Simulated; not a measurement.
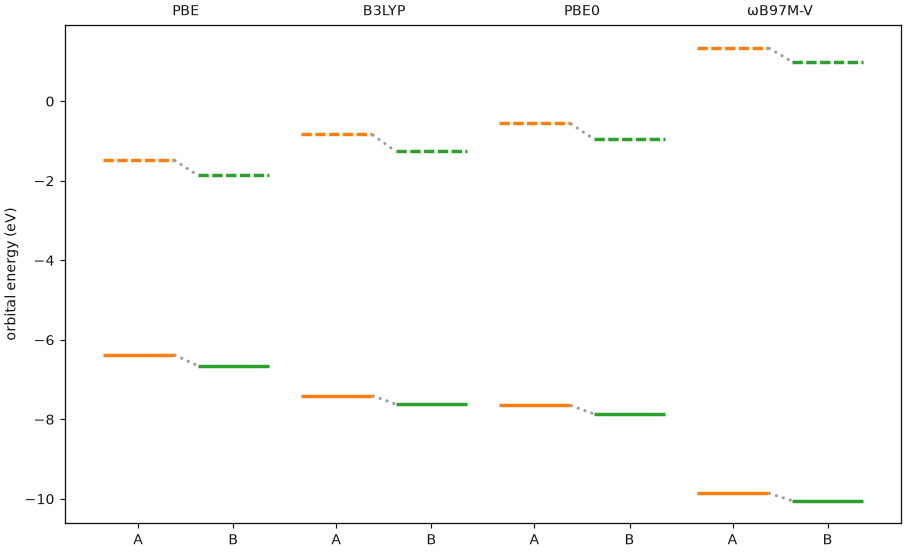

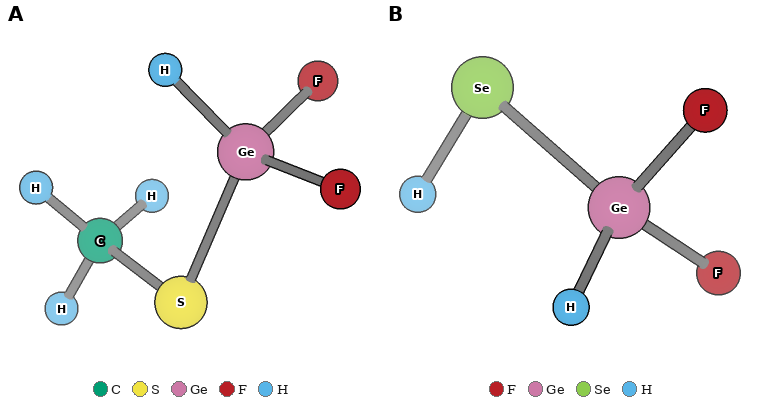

One change: A, CH₄F₂GeS (SMILES C[S][GeH]([F])[F]), becomes B, GeH₂SeF₂ (SMILES [F][GeH]([F])[SeH]). CH₃S (bound through S) on Ge is replaced by SeH. HOMO (solid) and LUMO (dashed) computed in def2-TZVPP at PBE0-D4/def2-TZVP geometries, both minima by their frequencies, gas phase. Empty levels above zero depend strongly on the basis.

What does the change do to HOMO and LUMO?

PBE: the HOMO falls by 0.28 eV, the LUMO falls by 0.39 eV, and the separation goes from 4.90 to 4.79 eV. B3LYP: the HOMO falls by 0.21 eV, the LUMO falls by 0.43 eV, and the separation goes from 6.57 to 6.36 eV. PBE0: the HOMO falls by 0.22 eV, the LUMO falls by 0.39 eV, and the separation goes from 7.09 to 6.92 eV. ωB97M-V: the HOMO falls by 0.19 eV, the LUMO falls by 0.35 eV, and the separation goes from 11.20 to 11.04 eV.

Do the functionals agree on the effect?

They agree on the direction for both levels; the HOMO shift lies between −0.28 and −0.19 eV and the LUMO shift between −0.43 and −0.35 eV, while the separations themselves differ by up to 6.3 eV between functionals.

Known limits of this run: one conformer of each flexible molecule.
